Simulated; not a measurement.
# Mo: from a guess to a relaxed structure

Where does this trial cell of Mo go when cell and atoms are let free?

Program: an electronic-structure code. Level of theory: DFT PBE, scalar-relativistic, plane waves, PAW. These are calculated values, not measurements.

2 further runs of the same task are left out: 1 that didn't finish, 1 set aside as unsound or not needed.

### 1 The system as given

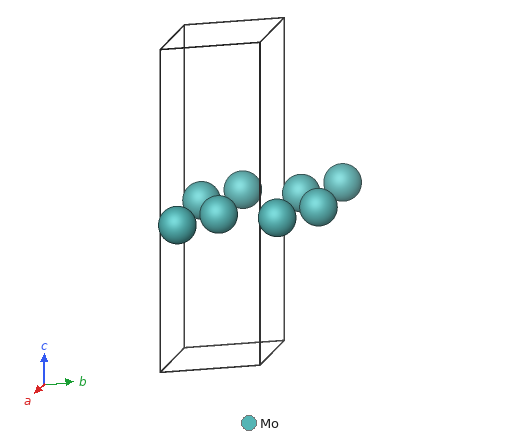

Start, viewed slightly off an axis; molybdenum teal. 2×2×1 cells are drawn.

As a file:

```cif
data_structure
_symmetry_space_group_name_H-M 'P6/mmm'
_symmetry_Int_Tables_number 191
_cell_length_a 4.3777
_cell_length_b 4.3777
_cell_length_c 14.0000
_cell_angle_alpha 90.000
_cell_angle_beta 90.000
_cell_angle_gamma 120.000
_cell_volume 232.36
loop_
_atom_site_label
_atom_site_type_symbol
_atom_site_symmetry_multiplicity
_atom_site_Wyckoff_symbol
_atom_site_fract_x
_atom_site_fract_y
_atom_site_fract_z
_atom_site_occupancy
Mo1 Mo 2 d 0.66667 0.33333 0.50000 1
```

The cell is invented: random sheet by layer group and Wyckoff sites. Its size is a rough estimate.

It is a sheet, periodic along a and b, with vacuum along c; volumes and pressures of the box carry no meaning, and space groups named for it are those of the box.

### 2 The guess as it stands, on a coarse mesh

Contents of input.yaml:

```yaml
crystal:
  lattice:
    - [4.377744, 0.0, 0.0]
    - [-2.188872, 3.791237, 0.0]
    - [0.0, 0.0, 14.0]
  atoms:
    - { symbol: Mo, position: [0.66666667, 0.33333333, 0.5] }
    - { symbol: Mo, position: [0.33333333, 0.66666667, 0.5] }
  periodic: [true, true, false]
basis:
  ecutwfc: 420
kpoints:
  mp_grid: { grid: [6, 6, 1] }
hamiltonian:
  xc: pbe
scf:
  occupations: { method: gaussian, width: 0.1 }
  lower_state_search: "off"
output:
  forces: true
  stress: true
  eigenvalues: true
```

Launch:

```console
dft run input.yaml --threads 1 --pin off --max-ram 2048MiB --backend cpu --events-out ev --progress --plain --runs-dir out
```

What it wrote, shortened:

```text
Warning: crystal.periodic: the lattice vector that does not repeat stood 0.000° off the slab's normal, 14.000 Å along it as the deck builds it. The run solves the slab on a vector along the normal, 23.800 Å long, with every atom where it was (on the deck's vector they left 14.00 Å outside [...]
Warning: RAYON_NUM_THREADS=1 ignored (pool sized by the plan → 1); use --threads N
[...]
Pseudopotentials: kind: paw
Pseudopotential: Mo, paw, valence charge 14, recommended cutoff 420 eV (normal), Mo.paw
Functional definition: PBE
[...]
Crystal: 2 atoms, lattice volume = 395.010 Å³
Basis set: ecut = 420 eV, 7765 PW (Γ), exchange–correlation on 60×60×320 points (8 copies of the dense FFT grid, shifted against one another)
Bands: 18, of which v1, the nominal top of the filled ones, is band 14 counted from 1 (13 counted from 0)
Symmetry: 24 space group operations
[...]
SCF iter   6: F=-9905.249791 eV  HF=-9905.249791 eV  |F-HF|=3.04e-7  |Δ(HF+E_count)|=   5.45e-6  Δρ=4.13e-6  dr2=7.13e-8  ethr=3.57e-10  ⟨swp⟩=10.0  Hψ=988  notcnv=0
[...]
SCF converged after 6 iterations
Free energy (F): -9905.249791 eV
[...]
E sigma→0 (E₀):  -9905.243745 eV
Entropy (-TS):   -0.012092 eV (-6.046 meV/atom)
Fermi energy:    -4.777077 eV
[...]
--- Forces (eV/Å), atoms counted from 1 ---
  atom   1  Mo     0.00000000     0.00000000    -0.00000000
  atom   2  Mo    -0.00000000    -0.00000000     0.00000000
[...]
--- 2D stress c σ (N/m, compression-positive) ---
       -7.551800       0.000000       0.000000
       -0.000000      -7.551800      -0.000000
        0.000000       0.000000       0.000000
  P = ½ c Tr σ = -7.5518 N/m
--- Band table (eV; the first three rows and the last of 7) ---
  k-point 0: bands = ["-65.3797", "-64.9938", "-39.8845", "-39.8845", "-39.5081", "-39.1850", "-38.7155", "-38.7155", "-8.2313", "-5.8300", "-5.8244", "-5.8244", "-5.0318", "-5.0318", "-4.8307", "-4.8307", "-3.5743", "-2.9360"]
[...]
```

Run time: 2.4 s. Hardware: 1 thread of Intel Xeon 6975P-C (Granite Rapids), shared host; peak memory 0.52 GiB.

The probe gives largest force 0.00 eV/Å, gap on this mesh none (metal). A cheap, loose relaxation comes first.

[end of part 1 of 3]
